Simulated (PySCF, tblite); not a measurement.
**C4H12AlFN2: geometry, infrared bands and NMR shifts**

Wanted: the infrared bands and NMR shifts of C4H12AlFN2 (`N[C@@]1([AlH2-][NH3+])CC[C@@H]1F`), by calculation.

Computed with tblite 0.8.0 and PySCF 2.14.0, with density-fitted response routines of our own, on a single molecule in the gas phase. Atoms are numbered from 0 throughout.

### Step 1. The molecule as given

20 atoms, charge 0, multiplicity 1; geometry from: force field or distance geometry start.

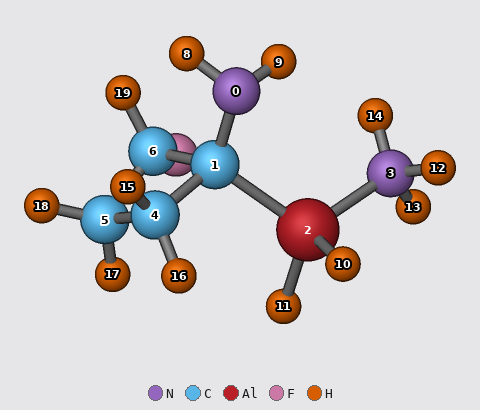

The starting geometry (nitrogen purple, carbon blue, aluminium red, fluorine pink, hydrogen orange), atoms numbered.

### Step 2. Optimising the geometry with GFN2-xTB

Job settings and geometry (Å):

```
{"job": {"kind": "relax", "xc": "GFN2-xTB", "basis": "xTB"}, "charge": 0, "multiplicity": 1}
N     -0.286700    -1.313500     1.272400
C     -0.386400    -0.378500     0.164000
Al     1.353400    -0.030300    -0.707400
N      2.770200     0.330700     0.486700
C     -1.417300    -0.737000    -0.882700
C     -2.009200     0.647200    -0.775400
C     -1.240900     0.794900     0.513000
F     -0.613200     1.995300     0.736200
H     -1.173500    -1.251200     1.834500
H      0.463100    -0.982700     1.924200
H      1.741500    -1.373400    -1.498500
H      1.248600     1.111100    -1.833700
H      3.418800    -0.503400     0.502400
H      3.350300     1.122500     0.117400
H      2.464500     0.480400     1.475100
H     -2.078100    -1.574200    -0.619600
H     -0.952100    -0.835000    -1.900200
H     -1.669000     1.371400    -1.552700
H     -3.115400     0.595800    -0.666600
H     -1.873900     0.540700     1.407800
```

Started as:

```console
OMP_NUM_THREADS=1 python probes_run.py task.json out
```

One launch serves the whole session: the jobs run in the order shown.

Standard output:

```text
step      E/eV     max force
  0    -714.97271    2.974
  1    -715.31957    2.005
  2    -715.46761    1.014
  3    -715.55863    0.681
  4    -715.62162    0.565
  5    -715.65588    0.437
  6    -715.67780    0.325
  7    -715.69335    0.263
  8    -715.70415    0.221
  9    -715.71180    0.204
 10    -715.72039    0.220
 11    -715.72994    0.225
 12    -715.73904    0.326
 13    -715.74682    0.344
 14    -715.75341    0.251
 15    -715.75808    0.127
 16    -715.76105    0.102
 17    -715.76327    0.126
 18    -715.76504    0.116
 19    -715.76676    0.096
 20    -715.76891    0.139
 21    -715.77171    0.162
 22    -715.77515    0.143
 23    -715.77899    0.173
 24    -715.78290    0.178
 25    -715.78668    0.146
 26    -715.78981    0.106
 27    -715.79203    0.098
 28    -715.79401    0.100
 29    -715.79637    0.122
 30    -715.79901    0.132
 31    -715.80151    0.130
 32    -715.80365    0.100
 33    -715.80497    0.247
 34    -715.80696    0.124
 35    -715.80860    0.091
 36    -715.81101    0.087
 37    -715.81189    0.086
 38    -715.81415    0.090
 39    -715.81530    0.076
 40    -715.81608    0.055
 41    -715.81660    0.054
 42    -715.81723    0.055
 43    -715.81804    0.065
 44    -715.81887    0.090
 45    -715.81982    0.087
 46    -715.82090    0.075
 47    -715.82216    0.090
 48    -715.82368    0.099
 49    -715.82552    0.117
 50    -715.82776    0.121
 51    -715.82990    0.123
 52    -715.83202    0.122
 53    -715.83391    0.116
 54    -715.83661    0.120
 55    -715.83885    0.115
 56    -715.84320    0.133
 57    -715.84636    0.124
 58    -715.84955    0.129
 59    -715.85249    0.120
 60    -715.85424    0.277
 61    -715.85642    0.230
 62    -715.85957    0.272
 63    -715.86261    0.131
 64    -715.86697    0.142
 65    -715.87366    0.286
 66    -715.87708    0.118
 67    -715.87962    0.104
 68    -715.88304    0.110
 69    -715.88479    0.159
 70    -715.88764    0.174
 71    -715.88986    0.178
 72    -715.89174    0.093
 73    -715.89300    0.110
 74    -715.89410    0.089
 75    -715.89507    0.093
 76    -715.89604    0.090
 77    -715.89661    0.068
 78    -715.89709    0.041
 79    -715.89746    0.045
 80    -715.89802    0.060
 81    -715.89858    0.063
 82    -715.89909    0.055
 83    -715.89950    0.064
 84    -715.89999    0.066
 85    -715.90071    0.062
 86    -715.90172    0.069
 87    -715.90281    0.069
 88    -715.90374    0.081
 89    -715.90449    0.066
 90    -715.90512    0.056
 91    -715.90578    0.053
 92    -715.90649    0.058
 93    -715.90718    0.067
 94    -715.90791    0.080
 95    -715.90886    0.080
 96    -715.91004    0.079
 97    -715.91131    0.081
 98    -715.91237    0.066
 99    -715.91304    0.048
100    -715.91346    0.075
101    -715.91386    0.050
102    -715.91437    0.042
103    -715.91499    0.060
104    -715.91551    0.066
105    -715.91642    0.062
106    -715.91737    0.053
107    -715.91819    0.057
108    -715.91868    0.044
109    -715.91901    0.045
110    -715.91930    0.045
111    -715.91969    0.043
112    -715.92026    0.059
113    -715.92104    0.087
114    -715.92159    0.103
115    -715.92282    0.089
116    -715.92358    0.073
117    -715.92431    0.056
118    -715.92470    0.057
119    -715.92547    0.051
120    -715.92605    0.049
121    -715.92679    0.068
122    -715.92745    0.063
123    -715.92812    0.065
124    -715.92875    0.072
125    -715.92943    0.061
126    -715.93025    0.063
127    -715.93143    0.077
128    -715.93306    0.098
129    -715.93466    0.160
130    -715.93640    0.173
131    -715.93795    0.126
132    -715.94018    0.093
133    -715.94151    0.091
134    -715.94341    0.102
135    -715.94442    0.116
136    -715.94528    0.163
137    -715.94691    0.123
138    -715.94989    0.109
139    -715.95377    0.151
140    -715.95781    0.235
141    -715.96123    0.171
142    -715.96621    0.152
143    -715.97172    0.242
144    -715.97619    0.250
145    -715.98204    0.137
146    -715.98504    0.238
147    -715.98771    0.177
148    -715.99053    0.151
149    -715.99357    0.091
150    -715.99689    0.221
151    -716.00075    0.123
152    -716.00457    0.136
153    -716.00757    0.140
154    -716.01004    0.130
155    -716.01289    0.172
156    -716.01613    0.153
157    -716.01850    0.145
158    -716.02148    0.222
159    -716.02383    0.176
160    -716.02531    0.106
161    -716.02634    0.140
162    -716.02692    0.137
163    -716.02775    0.048
164    -716.02831    0.066
165    -716.02909    0.070
166    -716.03046    0.060
167    -716.03154    0.093
168    -716.03267    0.083
169    -716.03416    0.096
170    -716.03659    0.125
171    -716.03928    0.141
172    -716.04213    0.139
173    -716.04560    0.148
174    -716.04881    0.235
175    -716.05360    0.155
176    -716.05821    0.189
177    -716.06388    0.386
178    -716.06688    0.240
179    -716.07386    0.199
180    -716.07855    0.300
181    -716.08521    0.394
182    -716.09393    0.349
183    -716.10426    0.190
184    -716.08916    0.832
185    -716.11642    0.226
186    -716.12184    0.208
187    -716.13562    0.298
188    -716.13561    0.585
189    -716.15786    0.382
190    -716.16475    0.166
191    -716.17312    0.233
192    -716.17894    0.277
193    -716.18617    0.258
194    -716.19054    0.166
195    -716.19346    0.175
196    -716.19434    0.118
197    -716.19562    0.064
198    -716.19693    0.070
199    -716.19853    0.085
200    -716.19983    0.098
201    -716.20078    0.138
202    -716.20142    0.082
203    -716.20197    0.036
204    -716.20240    0.043
205    -716.20285    0.098
206    -716.20352    0.099
207    -716.20463    0.078
208    -716.20600    0.085
209    -716.20713    0.079
210    -716.20825    0.074
211    -716.20922    0.066
212    -716.21010    0.066
213    -716.21079    0.059
214    -716.21129    0.048
215    -716.21164    0.041
216    -716.21194    0.036
217    -716.21221    0.043
218    -716.21247    0.050
219    -716.21272    0.052
220    -716.21302    0.050
221    -716.21334    0.044
222    -716.21363    0.048
223    -716.21389    0.050
224    -716.21418    0.049
225    -716.21454    0.051
226    -716.21496    0.051
227    -716.21545    0.077
228    -716.21612    0.109
229    -716.21706    0.135
230    -716.21846    0.134
231    -716.21905    0.279
232    -716.22176    0.105
233    -716.22355    0.083
234    -716.22479    0.336
235    -716.22728    0.083
236    -716.22896    0.063
237    -716.22451    0.591
238    -716.23219    0.115
239    -716.23332    0.057
240    -716.23333    0.336
241    -716.23526    0.094
242    -716.23590    0.089
243    -716.23773    0.129
244    -716.23828    0.086
245    -716.23933    0.069
246    -716.24084    0.093
247    -716.24243    0.091
248    -716.24372    0.073
249    -716.24297    0.310
250    -716.24546    0.102
251    -716.24618    0.054
252    -716.24777    0.051
253    -716.24826    0.067
254    -716.24927    0.107
255    -716.25007    0.081
256    -716.25095    0.078
257    -716.25168    0.053
258    -716.25182    0.107
259    -716.25243    0.078
260    -716.25268    0.038
261    -716.25305    0.032
262    -716.25321    0.042
263    -716.25338    0.029
264    -716.25350    0.050
265    -716.25360    0.044
266    -716.25370    0.041
267    -716.25383    0.042
268    -716.25396    0.023
269    -716.25408    0.025
270    -716.25416    0.023
271    -716.25422    0.021
272    -716.25426    0.018
273    -716.25430    0.015
274    -716.25433    0.013
275    -716.25435    0.011
276    -716.25438    0.012
277    -716.25440    0.010
278    -716.25442    0.009
```

Wall time 7.7 s (1 thread of Intel Xeon at 2.50GHz, shared host).

Step by step: (not every step is listed)

| step | energy from step 0 (eV) | largest force (eV/Å) |
| --- | --- | --- |
| 0 | 0.0000 | 2.9739 |
| 1 | -0.3469 | 2.0048 |
| 2 | -0.4949 | 1.0138 |
| 3 | -0.5859 | 0.6811 |
| 4 | -0.6489 | 0.5648 |
| 5 | -0.6832 | 0.4370 |
| 6 | -0.7051 | 0.3253 |
| 7 | -0.7206 | 0.2626 |
| 8 | -0.7314 | 0.2209 |
| 34 | -0.8342 | 0.1245 |
| 60 | -0.8815 | 0.2768 |
| 86 | -0.9290 | 0.0695 |
| 112 | -0.9475 | 0.0585 |
| 138 | -0.9772 | 0.1089 |
| 164 | -1.0556 | 0.0657 |
| 190 | -1.1920 | 0.1660 |
| 216 | -1.2392 | 0.0356 |
| 242 | -1.2632 | 0.0885 |
| 268 | -1.2812 | 0.0233 |
| 273 | -1.2816 | 0.0152 |
| 274 | -1.2816 | 0.0127 |
| 275 | -1.2816 | 0.0109 |
| 276 | -1.2817 | 0.0116 |
| 277 | -1.2817 | 0.0100 |
| 278 | -1.2817 | 0.0088 |

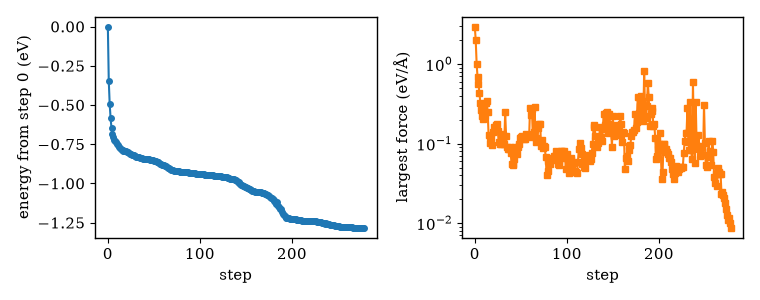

Energy and largest force along the relaxation.

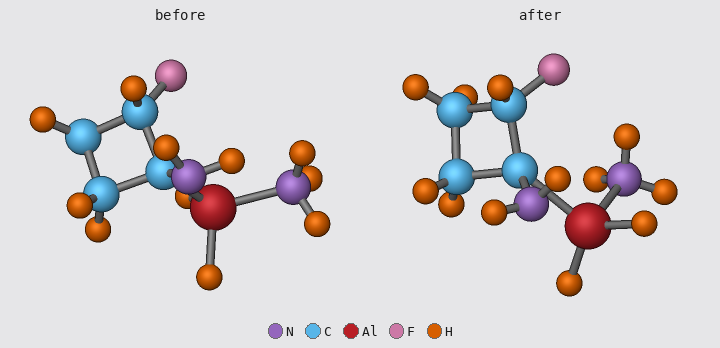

Before and after, at one scale.

Distances of close pairs at the start and the end, largest changes first:

| bond | before (Å) | after (Å) | change (Å) |
| --- | --- | --- | --- |
| N0–Al2 | 2.873 | 2.092 | -0.781 |
| Al2–N3 | 1.888 | 2.078 | +0.190 |
| Al2–H11 | 1.607 | 1.551 | -0.056 |
| C1–Al2 | 1.977 | 2.032 | +0.055 |
| N0–C1 | 1.454 | 1.499 | +0.046 |
| Al2–H10 | 1.606 | 1.563 | -0.043 |
| N3–H12 | 1.057 | 1.015 | -0.041 |
| C1–C6 | 1.493 | 1.529 | +0.036 |

The final coordinates are the input of the step that follows.

### Step 3. Harmonic vibrations with GFN2-xTB

Job settings and geometry (Å):

```
{"job": {"kind": "ir", "xc": "GFN2-xTB", "basis": "xTB"}, "charge": 0, "multiplicity": 1}
N     -0.278841    -1.743579     0.621361
C     -0.348758    -0.350459     0.071903
Al     1.552610    -1.044263    -0.109382
N      2.435635     0.835029    -0.189292
C     -1.383906    -0.168732    -1.056122
C     -1.865507     1.117559    -0.368470
C     -1.125078     0.679304     0.893721
F     -0.321549     1.658780     1.479590
H     -1.136772    -2.276509     0.474962
H     -0.138787    -1.676022     1.628312
H      2.361971    -1.534574     1.134430
H      1.857534    -1.576710    -1.534000
H      3.448992     0.853730    -0.130569
H      2.149336     1.323939    -1.034845
H      2.055432     1.349378     0.604604
H     -2.153014    -0.944333    -1.059796
H     -0.987145    -0.067785    -2.064742
H     -1.423287     2.016305    -0.792698
H     -2.940866     1.257889    -0.273346
H     -1.763148     0.301732     1.701343
```

Standard output:

```text
mode    cm-1     km/mol
  1      47.3     16.10
  2      74.5     22.02
  3      88.2      2.92
  4     126.6      5.77
  5     149.5      0.60
  6     187.5      8.08
  7     260.3     10.17
  8     270.0      8.35
  9     293.6     16.24
 10     326.1      7.10
 11     370.0     16.36
 12     384.0     31.27
 13     401.3      4.88
 14     444.6     10.96
 15     489.3    163.13
 16     511.5     10.34
 17     522.7    161.76
 18     642.3     23.31
 19     664.7    461.15
 20     784.8    458.88
 21     816.5      9.90
 22     856.3     41.56
 23     938.4      1.53
 24     968.3     72.56
 25    1013.2     85.49
 26    1022.3     13.19
 27    1033.4    102.93
 28    1097.2      8.24
 29    1103.2      6.44
 30    1129.6     15.46
 31    1171.4      6.09
 32    1185.1      2.20
 33    1198.1      6.78
 34    1219.7    270.07
 35    1241.8      1.52
 36    1243.3      2.06
 37    1289.5     35.68
 38    1466.3      2.56
 39    1479.3     32.89
 40    1484.8     38.80
 41    1488.4     30.96
 42    1496.2     34.32
 43    1695.9    388.03
 44    1747.4    321.17
 45    2892.7     76.01
 46    2943.1     57.34
 47    2993.1     38.62
 48    2999.9     69.63
 49    3023.0     36.11
 50    3278.4     20.53
 51    3328.1      1.61
 52    3354.7     28.66
 53    3376.6     16.85
 54    3412.2      7.62
```

Run time: 2.6 s. Hardware: 1 thread of Intel Xeon at 2.50GHz, shared host.

Which atoms move in the most intense modes:

| cm⁻¹ | km/mol | atoms |
| --- | --- | --- |
| 489 | 163.1 | H11 36 %, H10 17 %, N0 11 %, Al2 11 % |
| 523 | 161.8 | H11 27 %, H10 14 %, H14 13 %, Al2 13 % |
| 665 | 461.1 | H10 65 %, H11 19 % |
| 785 | 458.9 | H10 47 %, H11 38 %, Al2 10 % |
| 1033 | 102.9 | C6 29 %, C1 16 %, H16 15 %, H19 14 % |
| 1220 | 270.1 | H14 31 %, H13 28 %, H12 26 %, N3 15 % |
| 1696 | 388.0 | H10 96 % |
| 1747 | 321.2 | H11 96 % |

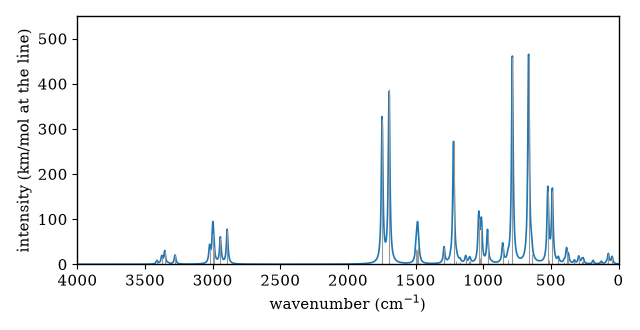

The infrared spectrum from these modes, unscaled. Lines are broadened to a width of 14 cm⁻¹ (Lorentzian).

(Continued in part 2 of 2.)
